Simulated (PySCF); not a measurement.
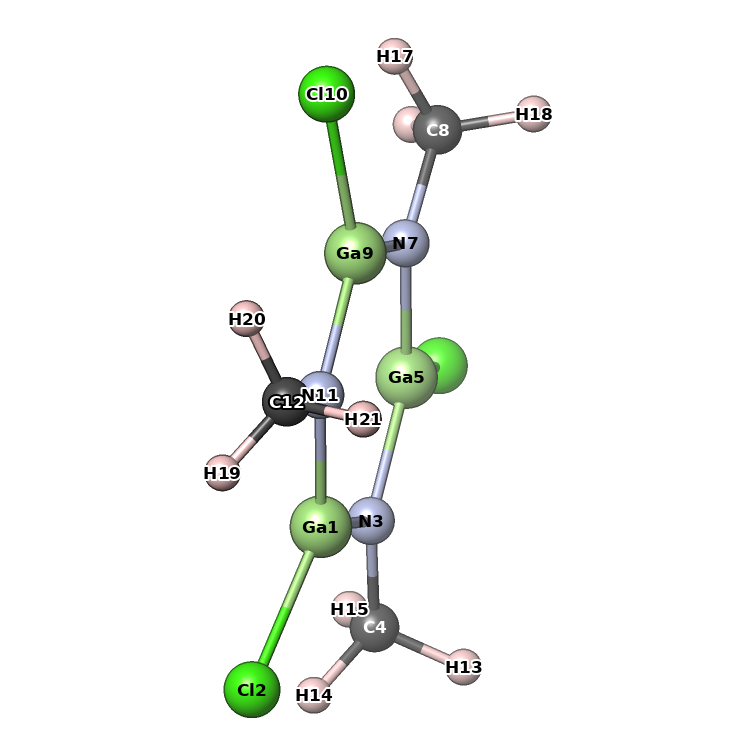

N7 lies behind Ga9. The molecule seen a little off the Ga9–N7 bond, Ga9 in front. Atoms fade into the background with distance from the viewer. The geometry was computed by an optimisation with PBE0-D3(BJ)/def2-SVP. No frequency run is at hand to confirm it as a minimum.

Question: What is the torsion angle Cl10–Ga9–N7–Ga5? The sign is positive where the front bond must turn clockwise to cover the back bond.

Answer: −170°, antiperiplanar (anti).

Cost: the PBE0-D3(BJ)/def2-SVP geometry optimisation behind this (21 atoms in its input) took 6.5 min on 2 threads of AMD EPYC 9R45, with a peak memory of 2.9 GiB. The host was shared with other jobs.
